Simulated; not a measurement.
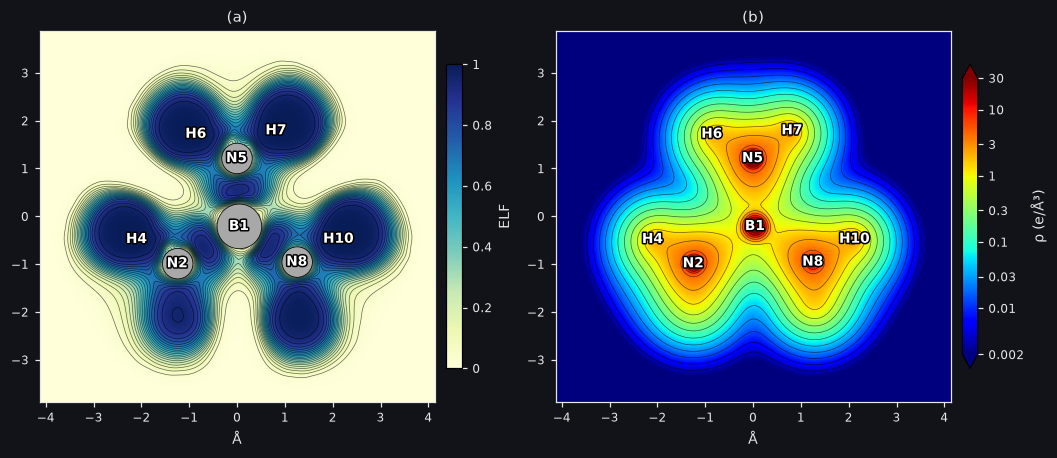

The picture shows: BH6N3···HF. (a) ELF; (b) total electron density on the plane of atoms B1, N5 and H7. Grey discs cover the atomic cores in the ELF map.

Not at a stationary point (largest force 1.4 eV/Å).

All numbers below come from an electronic-structure code, RKS r2SCAN/6-31G*.

```xyz
12

B    -0.0043   -0.0986    0.0970
N    -0.0086   -0.3360    1.5864
H    -0.7431   -0.9417    1.9329
H     0.8760   -0.5812    2.0147
N     1.2366    0.1014   -0.5679
H     2.1194   -0.1218   -0.1357
H     1.3077    0.3028   -1.5524
N    -1.2554   -0.2243   -0.5909
H    -2.0841    0.0552   -0.0800
H    -1.3059    0.1412   -1.5346
F    -0.5669    2.3332    0.5649
H    -0.3750    1.8649    1.3494
```

### Interpret the plot.

Atoms in the plane: B, N and H. B–N (1.42 Å): ρ is about 1.8 e/Å³ halfway; the ELF peaks at about 0.95 between the atoms: a short, strongly polar bond. B–N (1.51 Å): ρ at the midpoint is about 1.6 e/Å³; the ELF peaks at about 0.95 between the atoms, as expected for a shared but strongly polarised pair. N–H (1.01 Å): ρ is about 2.8 e/Å³ halfway; the ELF climbs to about 1 towards the hydrogen, as it does in any bond to H: a covalent bond by its length.

Cost: a run of the r2SCAN/6-31G* relaxation behind this (12 atoms in its input) took 63 s of wall time on 2 threads of Arm Neoverse V1, with a peak memory of 0.15 GiB. Command: `dft run input.yaml --threads 2 --pin off --max-ram 3072MiB --backend cpu --events-out ev --progress --plain --runs-dir out`. The host was shared with other jobs. The program was a development build.
